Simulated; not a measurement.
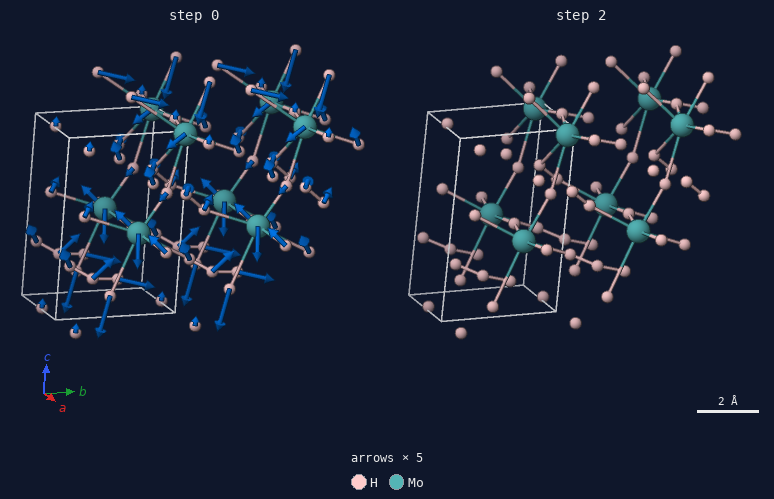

The structure of a crystal of MoH₅ (a generated structure, set up in P1) (coarse preliminary run) before (left) and after (right) a relaxation, at one scale. The blue arrows give the displacements (the part carried along by the change of the cell is left out), 5 times their true length.

A ball-and-stick model of the cell of the calculation, repeated 2 × 2 × 1 with one cell outlined, seen slightly off an axis.

Method: DFT PBE, scalar-relativistic, plane waves, PAW. Settings: plane-wave cutoff 420 eV; k-point mesh 6 × 6 × 6; occupations gaussian; smearing width 0.2 eV; collinear spin; cell and atoms relaxed; force threshold 0.025 eV/Å; at most 60 steps.

> What changed between the two?

The run was cut off at its time limit before the relaxation converged, so the last structure is only a point on the way. The largest move relative to the cell is that of an H atom, 0.32 Å along [0 −1 −3]. Largest moves by element: H 0.32 Å, Mo 0.24 Å. Cell: a 3.855 → 3.791 Å (−1.7 %), b 4.043 → 3.892 Å (−3.7 %), c 6.687 → 6.651 Å (−0.5 %), α 77.7° → 74.9°, β 76.3° → 78.5°, γ 62.0° → 62.2°. Volume −6.0 %. Some distances before and after: H–Mo 2.278 → 1.867 Å, H–Mo 2.127 → 1.781 Å, H–Mo 1.624 → 1.787 Å, H–Mo 2.118 → 1.960 Å. Bond angles that change, for instance: H–Mo–H 164.7° → 147.8°, H–Mo–H 108.0° → 92.4°, H–Mo–H 84.1° → 70.8°. The space group stays P1 (No. 1). After 2 geometry steps the energy has fallen by 114 meV per atom. Largest force component: 2.2 eV/Å at the start, 0.83 eV/Å at the end. Pressure: −1.29 GPa at the start and −2.02 GPa at the end. Cost: 7.3 min on 1 thread of Arm Neoverse V1, on a shared host, peak memory 0.74 GiB.
